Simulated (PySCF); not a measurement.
NMR shielding calculation, with input and output: C4H4O

- system: C4H4O (2-cyclobutene-1-one), SMILES O=C1C=CC1
- method: GIAO PBE0/pcSseg-1 NMR shielding, non-relativistic, gas phase (PySCF 2.14.0)

The geometry comes from this level: GFN2-xTB, MD frame at 250 fs, 300 K. It belongs to a series of runs on one base structure; here: MD frame at 250 fs, 300 K. Figures and captions count atoms from 1; the log counts them from 0 in places.

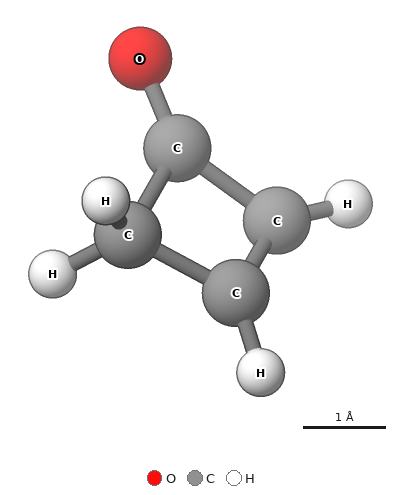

The structure as given in the input (ball-and-stick view, seen at a tilt). Bond lengths as drawn: C–C 1.35 to 1.54 Å, C–H 1.05 to 1.09 Å and C–O 1.22 Å.

Input:
```
{"job": {"kind": "nmr", "xc": "PBE0", "basis": "pcSseg-1", "pop": false}, "charge": 0, "multiplicity": 1}
O     -0.030100    -1.489600     1.908500
C      0.126600    -0.733300     0.969800
C      1.173000    -0.119600     0.062200
C      0.206200     0.354900    -0.756300
C     -0.965300    -0.106100     0.088600
H      2.215200    -0.225300     0.116400
H      0.197000     0.989700    -1.629500
H     -1.660300    -0.842100    -0.266300
H     -1.608500     0.638100     0.555300
```

The first line tells a small driver script what to run in PySCF; the rest is the geometry in Å.

Launched with:
```bash
OMP_NUM_THREADS=1 python <driver script> task.json out
```

Output:
```
coarse grid: 7912 points
cycle   1  E = -229.5362628976  dE =  8.582e-01  |g| = 7.450e-01  |ddm| = 2.776e+00
cycle   2  E = -229.1055014996  dE =  4.308e-01  |g| = 1.645e+00  |ddm| = 2.323e+00
cycle   3  E = -229.6449815445  dE = -5.395e-01  |g| = 1.522e-01  |ddm| = 1.815e+00
cycle   4  E = -229.6501365549  dE = -5.155e-03  |g| = 5.528e-02  |ddm| = 1.660e-01
cycle   5  E = -229.6508344160  dE = -6.979e-04  |g| = 1.212e-02  |ddm| = 4.897e-02
cycle   6  E = -229.6508602263  dE = -2.581e-05  |g| = 6.133e-03  |ddm| = 1.321e-02
cycle   7  E = -229.6508693611  dE = -9.135e-06  |g| = 1.522e-03  |ddm| = 5.874e-03
final grid: 77528 points
cycle   8  E = -229.6926029186  dE =  2.308e-06  |g| = 1.319e-02  |ddm| = 2.430e-02
cycle   9  E = -229.6924855538  dE =  1.174e-04  |g| = 2.805e-02  |ddm| = 2.908e-02
cycle  10  E = -229.6926366398  dE = -1.511e-04  |g| = 1.561e-03  |ddm| = 2.070e-02
cycle  11  E = -229.6926371693  dE = -5.295e-07  |g| = 2.027e-04  |ddm| = 1.261e-03
cycle  12  E = -229.6926371737  dE = -4.377e-09  |g| = 1.434e-04  |ddm| = 2.453e-04
cycle  13  E = -229.6926371789  dE = -5.191e-09  |g| = 2.132e-05  |ddm| = 1.248e-04
cycle  14  E = -229.6926371790  dE = -1.025e-10  |g| = 7.658e-06  |ddm| = 2.757e-05
```

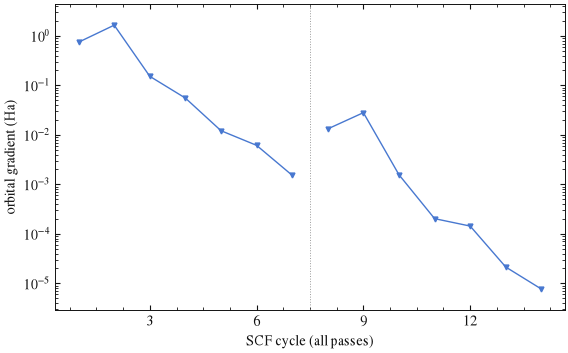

Convergence of the self-consistent field: orbital gradient against the SCF cycle. The dotted line marks the change from a coarse to the final integration grid. The first 7 cycles use a coarse grid, the final grid takes over at cycle 8, and the field converges after 14 cycles in all.

```
converged SCF energy = -229.6926371790

GIAO shielding tensors (ppm)
atom      isotropic    diamagn.    paramagn.     s11        s22        s33       span
  0 O     -311.665     397.829    -709.494   -882.732   -347.748    295.485   1178.217
  1 C      -14.242     249.659    -263.901   -101.856    -27.786     86.916    188.772
  2 C       35.462     253.610    -218.148    -53.984     43.879    116.490    170.474
  3 C       16.435     253.456    -237.021   -115.689     -3.529    168.523    284.212
  4 C      133.867     251.837    -117.969    103.694    138.238    159.671     55.977
  5 H       25.744      31.812      -6.068     25.209     25.289     26.734      1.525
  6 H       23.106      30.043      -6.937     18.388     25.296     25.632      7.244
  7 H       29.017      30.238      -1.221     26.818     28.069     32.165      5.347
  8 H       28.450      29.747      -1.297     26.363     27.355     31.632      5.269
```

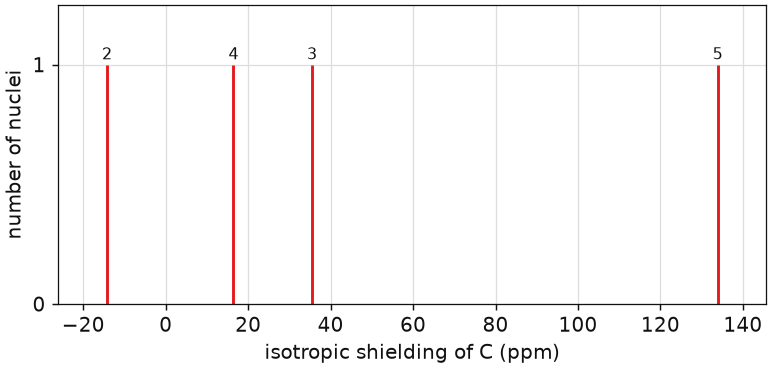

Isotropic shieldings of the carbon nuclei in this fixed geometry, labelled by atom number; shielding grows to the right, so chemical shift grows to the left. The least shielded is C2 (−14.2 ppm), the most shielded C5 (133.9 ppm).

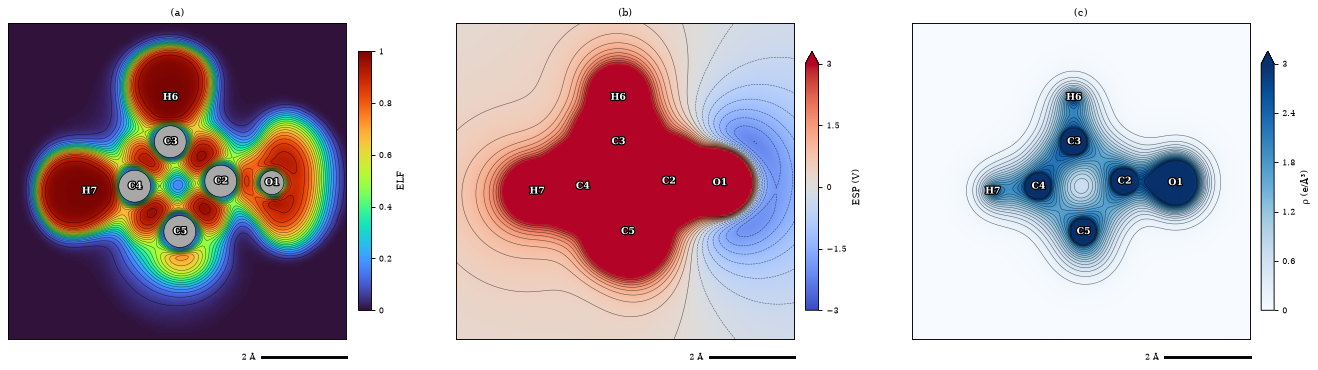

(a) ELF; (b) electrostatic potential; (c) total electron density on the plane of atoms C3, C2 and C5. Grey discs, where drawn, cover atomic cores. The section cuts through O, C and H sites. C–C (1.35 Å): ρ at the midpoint is about 2.2 e/Å³; the ELF peaks at about 0.90 between the atoms (a multiple bond by its length, whose ELF region spreads away from the axis). C–H (1.05 Å): ρ is about 2.2 e/Å³ halfway; the ELF climbs to about 1 towards the hydrogen, as it does in any bond to H; a covalent bond by its length.

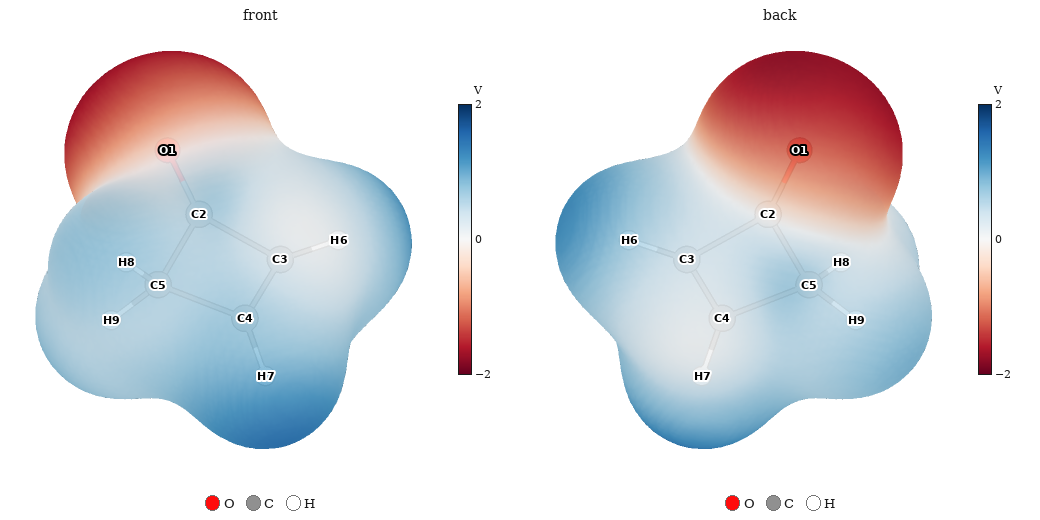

The molecular electrostatic potential painted on the density surface at 0.002 e/bohr³, seen at a tilt and from behind; red is negative and blue positive. A positive charge is drawn to the negative regions and a negative charge to the positive ones.

Summary:

| quantity | value |
| --- | --- |
| outcome | converged |
| total energy | −229.692637 hartree |
| HOMO | −7.31 eV |
| LUMO | −1.68 eV |
| dipole moment | 3.36 D |
| isotropic shielding, O | −311.7 ppm |
| isotropic shielding, C | −14.2 to 133.9 ppm |
| isotropic shielding, H | 23.1 to 29.0 ppm |
| hardware | 1 CPU thread, shared host |
| wall time | 14 s |
| peak memory | 0.49 GiB |

Hardware used: one thread of AMD EPYC. The machine was shared with other jobs.
